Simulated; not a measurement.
# Al(100) / 2 layers Fe(100) / Al(100): conductance against the set of pseudopotentials, part 2 of 2

Wanted: the least effort in the set of pseudopotentials that serves for the transmission of Al(100) / 2 layers Fe(100) / Al(100).

unnamed code; plane-wave DFT, PBE, JTH PAW files, collinear spin; ballistic transport by layer matching (Landauer), zero bias (the session's first sound run).

So far, junction conductance per cell (G₀): step 2 (rung 1, PBE JTH) 0.553; step 3 (PBE norm-conserving, cutoff 1224.51 eV) 0.547; step 4 (PBE norm-conserving, cutoff 1224.51 eV, other accuracy preset) 0.572. Also lead conductance per cell (G₀): 1.53 in steps 2, 3 and 4.

**5. Rung 4, cutoff 900 eV**

This rung of a ladder sets the set of pseudopotentials to dft, with a cutoff of 900 eV.

This step: plane-wave DFT, PBE, PAW files, collinear spin; ballistic transport by layer matching (Landauer), zero bias.

input.yaml

```yaml
crystal:
  lattice:
    - [2.862347037, 0.0, 0.0]
    - [0.0, 2.862347037, 0.0]
    - [0.0, 0.0, 19.0667040112]
  atoms:
    - { symbol: Al, position: [0.0, 0.0, 0.0530764258] }
    - { symbol: Al, position: [0.5, 0.5, 0.1592292773] }
    - { symbol: Al, position: [0.0, 0.0, 0.2653821288] }
    - { symbol: Al, position: [0.5, 0.5, 0.3715349803] }
    - { symbol: Fe, position: [0.0, 0.0, 0.4623057031], spin: 3.0 }
    - { symbol: Fe, position: [0.5, 0.5, 0.5376942969], spin: 3.0 }
    - { symbol: Al, position: [0.0, 0.0, 0.6284650197] }
    - { symbol: Al, position: [0.5, 0.5, 0.7346178712] }
    - { symbol: Al, position: [0.0, 0.0, 0.8407707227] }
    - { symbol: Al, position: [0.5, 0.5, 0.9469235742] }
magnetization:
  spin_polarized: true
kpoints:
  mp_grid: { grid: [11, 11, 2] }
hamiltonian:
  xc: pbe
  pseudopotentials: { kind: paw, source: dft }
scf:
  occupations: { method: fermi_dirac, width: 0.1 }
output:
  transmission:
    leads: [[0, 1]]
    kmesh: [16, 16]
    e_range: [-0.27, 0.27]
    de: 0.036
```

Run with:

```
$ dft run input.yaml --threads 4 --pin off --max-ram 8192MiB --backend cpu --events-out ev --progress --plain --runs-dir out
```

Numbers of over 12 decimals in the logs are rounded to 6 here.

Log:

```text
[...]
Crystal: 10 atoms, lattice volume = 156.214 Å³
Basis set: ecut = 900 eV, 9457 PW (Γ)
Bands: 76, of which v1, the nominal top of the filled ones, is band 60 counted from 1 (59 counted from 0)
Symmetry: 16 space group operations
[...]
k-points: 42 of 242
[...]
Starting moments: Σ|m| = 6 μB on 2 of 10 sites
[...]
points     : 45, standing for a mesh of 16 x 16
[...]
filled         : 1.9 meV under the level at which it is neutral
    channels       : 1.535156e0 up, 1.535156e0 down
[...]
slowest decay  : 0.0309 /Å at (0.5000, 0.4375)
  junction   : crystal 0 to crystal 0, 0.00 to 17.04 Å
    transmission   : 6.452853e-1 up, 5.135512e-1 down
[...]
resistance     : 1.2000e-3 Ω µm² beyond half of each lead's own
[key lines of the parts left out:]
SCF converged after 12 iterations
Magnetization: 3.9744 μB (61.9872 up, 58.0128 down)
Free energy (F): -28414.642418 eV
Fermi energy:    11.157883 eV
```

Wall time 4.5 min (4 threads of Arm Neoverse V2, shared host); peak memory 2.3 GiB; 17 min of CPU time.

Numbers from this step:

```
free energy                                                                : -28414.6424 eV
energy at zero smearing                                                    : -28414.5459 eV
Fermi energy                                                               : 11.16 eV
magnetization                                                              : 3.974 μB
absolute magnetization                                                     : 4.665 μB
step of the lead's potential                                               : 15.1 meV
lead conductance per cell                                                  : 1.528 G₀
conductance of the junction                                                : 5.24e14 S/m²
junction conductance per cell                                              : 0.5545 G₀
estimated errors of the junction's conductance                             : 0.3, 0, 17.7, 6.2, 0.1 % (energy step, band edges, k-mesh, leads' steps, distance from neutral)
area resistance that the stack adds (contact term taken off, spin by spin) : 1.2 fΩ m²
```

Per spin. The transmission, zone mean by energy, zero at the Fermi level:

```
energy (eV)   T up  T down
     -0.270  0.581   0.577
     -0.234  0.587   0.557
     -0.198  0.588   0.540
     -0.162  0.579   0.536
     -0.126  0.571   0.541
     -0.090  0.575   0.512
     -0.054  0.572   0.478
     -0.018  0.592   0.476
      0.018  0.645   0.514
      0.054  0.646   0.472
      0.090  0.649   0.467
      0.126  0.675   0.503
      0.162  0.684   0.498
      0.198  0.685   0.524
      0.234  0.706   0.498
      0.270  0.730   0.478
```

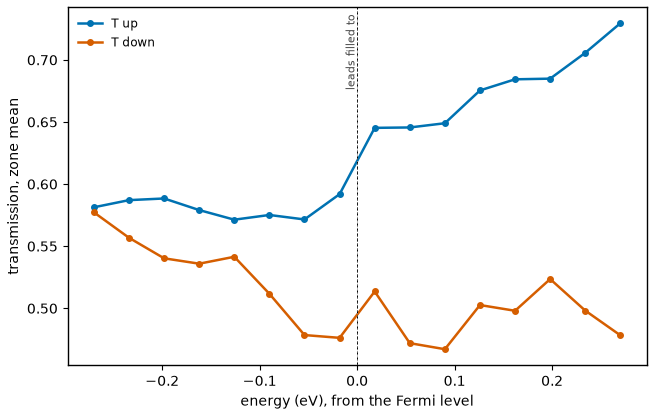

Transmission, zone mean, plotted against energy.

The conductance of the junction is 5.2e14 S/m², 3.1 % under the 5.4e14 S/m² of the last finished run, within the error estimates, leads' steps apart, of 18 and 18 %.

**6. Cost and result by level**

Times are for 4 threads of Arm Neoverse V2, shared host. The runs compared:

| no. | rung | conductance of the junction (S/m²) | area resistance that the stack adds (contact term taken off, spin by spin) (fΩ m²) | time | memory (GiB) |
| --- | --- | --- | --- | --- | --- |
| 1 | jth | 5.23e14 | 1.205 | 12 min | 2.5 |
| 2 | nc-default | 5.17e14 | 1.223 | 10 min | 2.1 |
| 3 | nc-standard | 5.41e14 | 1.132 | 10 min | 2.1 |
| 4 | dft | 5.24e14 | 1.2 | 4.5 min | 2.3 |

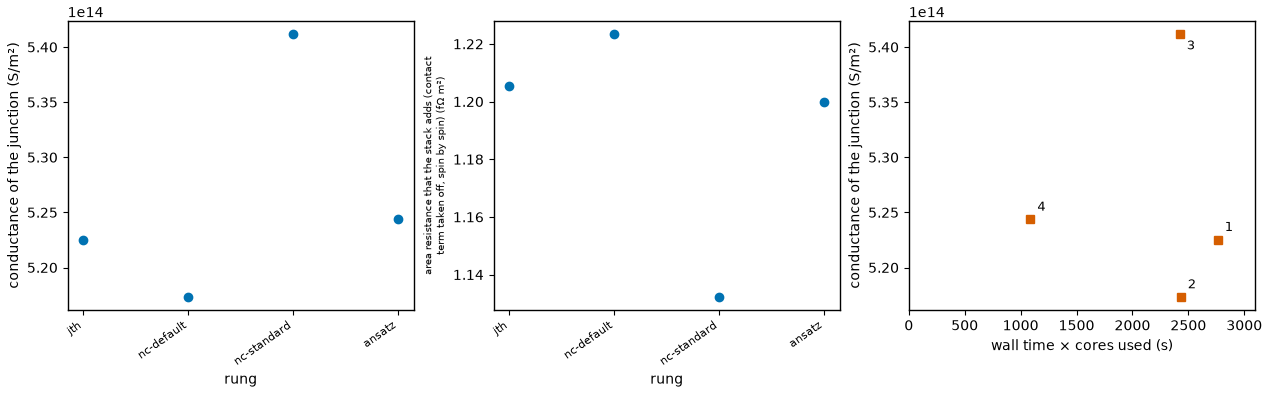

The series as plots; the last panel sets the first result against cost, with the runs numbered as in the table.

The runs together, line t_junction_0_up. The t_junction_0_up by energy, zero at the Fermi level:

| energy (eV) | jth | nc-default | nc-standard | dft |
| --- | --- | --- | --- | --- |
| -0.270 | 0.578 | 0.579 | 0.599 | 0.581 |
| -0.234 | 0.587 | 0.585 | 0.599 | 0.587 |
| -0.198 | 0.582 | 0.588 | 0.610 | 0.588 |
| -0.162 | 0.576 | 0.578 | 0.622 | 0.579 |
| -0.126 | 0.571 | 0.570 | 0.636 | 0.571 |
| -0.090 | 0.576 | 0.574 | 0.645 | 0.575 |
| -0.054 | 0.572 | 0.569 | 0.620 | 0.572 |
| -0.018 | 0.595 | 0.591 | 0.626 | 0.592 |
| 0.018 | 0.645 | 0.644 | 0.674 | 0.645 |
| 0.054 | 0.642 | 0.643 | 0.685 | 0.646 |
| 0.090 | 0.650 | 0.647 | 0.673 | 0.649 |
| 0.126 | 0.678 | 0.675 | 0.688 | 0.675 |
| 0.162 | 0.678 | 0.684 | 0.711 | 0.684 |
| 0.198 | 0.685 | 0.683 | 0.731 | 0.685 |
| 0.234 | 0.708 | 0.704 | 0.774 | 0.706 |
| 0.270 | 0.734 | 0.729 | 0.773 | 0.730 |

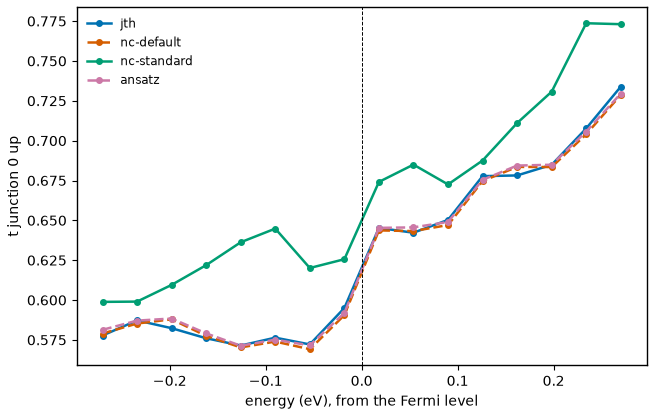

t_junction_0_up against energy.

**7. What came out**

| Item | Value |
| --- | --- |
| conductance, set of pseudopotentials jth | 0.5225×10¹⁵ S/m² |
| conductance, set of pseudopotentials nc-default | 0.5173×10¹⁵ S/m² |
| conductance, set of pseudopotentials nc-standard | 0.5412×10¹⁵ S/m² |
| conductance, set of pseudopotentials dft | 0.5244×10¹⁵ S/m² |

Over the ladder the conductance spans 4.6 %. The choices span 4.6 % in the conductance and a factor of 2.5 in time; none of them is the reference. One magnetic start was tried, and the two spins conduct in parallel without mixing. The program's error estimate for the conductance, leads' steps apart, is near 18 %.

[Logs are printed without paths, hosts, clocks, repeated set-up lines and the standing remarks that a program may print on its own settings, such as how far it seeks lower states.]

[Hosts, paths, dates, database ids (printed as entryN), source tags and the programs' standing remarks are cut or masked in the printed files.]
